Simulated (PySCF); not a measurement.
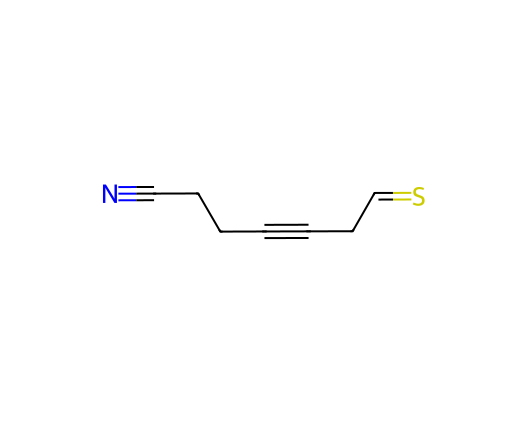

Figure drawn from computed geometries.

A structural formula.

### Write the SMILES.

N#CCCC#CCC=S

### What is the molecular formula?

C7H7NS.

### An optimisation with GFN2-xTB gave a structure of which point group?

C1. Other conformers may differ.

Timing: the PBE0/pcSseg-1 NMR shielding run behind this (16 atoms in its input) took 55 s on one thread of Arm Neoverse N1, with a peak memory of 0.94 GiB. The host was shared, so the time is rough.
